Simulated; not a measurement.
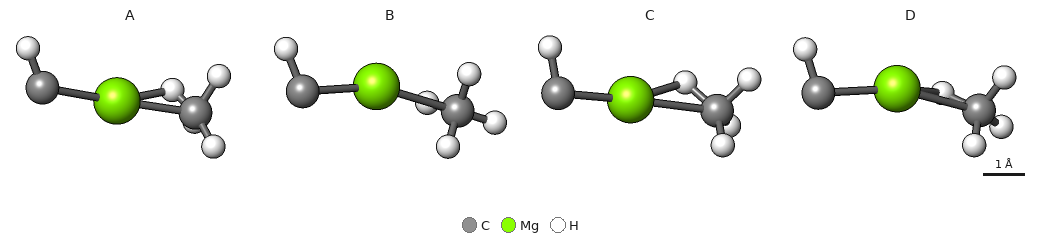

4 geometries from one relaxation of C₂H₅Mg (charge +1), in shuffled order. The picture is a ball-and-stick view, seen at a tilt.

Computed with RKS PBE-D4/def2-SVP. Settings: force threshold 0.03 eV/Å; at most 250 steps.

Question: Order the frames from highest to lowest energy.

Answer: A, C, D, B. They are steps 0, 2, 4, 8, at +3.870 eV, +0.557 eV, +0.080 eV relative to the last. Over 8 geometry steps the energy falls by 3.870 eV. The largest force component goes from 11 to 0.0049 eV/Å. The atom that moves furthest after the best rigid fit is an H atom (1.03 Å). By element the largest moves are H 1.03 Å, Mg 0.48 Å, C 0.30 Å. Near-neighbour distances that change, for instance: H–Mg 1.720 → 2.401 Å, C–Mg 2.066 → 2.422 Å, C–H 0.880 → 1.114 Å, C–Mg 2.225 → 2.169 Å. Bonds break, among them: H–Mg (1.72 → 2.40 Å). Bond angles that change, for instance: Mg–C–H 108.2° → 179.2°, H–C–H 163.3° → 113.9°, Mg–C–H 109.6° → 74.7°. Among other motions, groups turn about C–Mg by about 100°. Cost: 8.5 s on 2 threads of Arm Neoverse V2, on a shared host.
